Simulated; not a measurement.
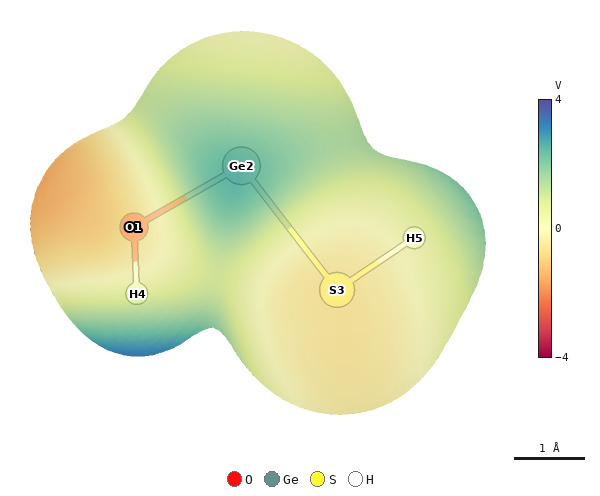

Figure 1: GeH₂OS (SMILES [OH][Ge][SH]). The electrostatic potential painted on the density surface at 0.004 e/bohr³, seen across its widest extent; red is negative and blue positive.

Geometry: PBE0-D4/def2-TZVP.

Computed with an electronic-structure code, RKS PBE0-D4/def2-TZVPP.

```xyz
5

O    -1.3460   -1.0013    0.3998
Ge   -0.8974    0.6289   -0.1642
S     1.3433    0.3365   -0.2063
H    -0.6325   -1.6252    0.5614
H     1.5827    1.5874   -0.6321
```

> Describe the electrostatic potential map.

The most negative region (about −1.5 V) lies over O1, the most positive (about +3.2 V) over H4. O1 is a likely acceptor of a hydrogen bond.

Time and hardware: a run of the PBE0-D4/def2-TZVPP single point behind this (5 atoms in its input) took 2.2 s on 2 threads (processor not recorded). The program was a development build.
